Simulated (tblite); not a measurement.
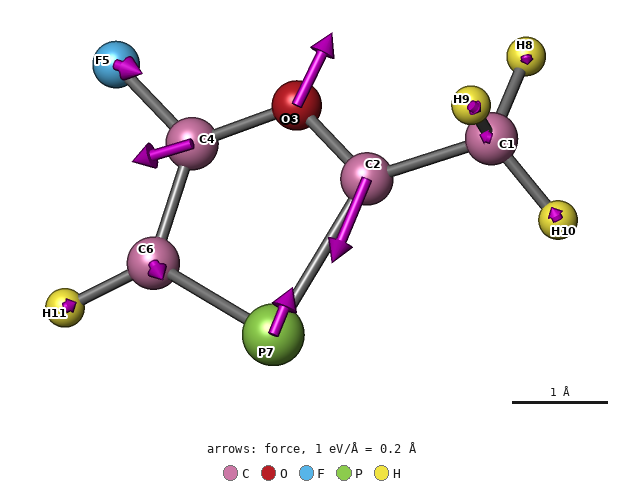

Starting geometry of C$_{4}$H$_{4}$FOP with the computed forces as purple arrows. The picture is a ball-and-stick view, seen at a tilt.

These are results of GFN2-xTB geometry optimisation, gas phase (tblite), not measurements. 

Q: What follows when this structure is relaxed?

A: It isn't relaxed: the largest force vector, on C2, is 4.87 eV/Å. The final displacements have little in common with the starting forces (cosine between the two patterns 0.20). The atom that moves furthest after the best rigid fit is H8 (0.55 Å). By element the largest moves are H 0.55 Å, P 0.33 Å, F 0.32 Å, O 0.21 Å, C 0.14 Å. Near-neighbour distances that change, for instance: C2–P7 1.920 → 1.717 Å, C4–F5 1.397 → 1.331 Å, O3–C4 1.263 → 1.327 Å, C2–O3 1.294 → 1.353 Å. Bond angles that change, for instance: C2–O3–C4 121.1° → 110.2°, O3–C2–P7 105.1° → 115.0°, F5–C4–C6 120.6° → 127.6°. Among other motions, torsion angles change about C1–C2 by about 40°. After 59 geometry steps the energy has fallen by 83.7 kJ/mol. The run took 0.22 s on 1 thread of Arm Neoverse V2 (shared host).
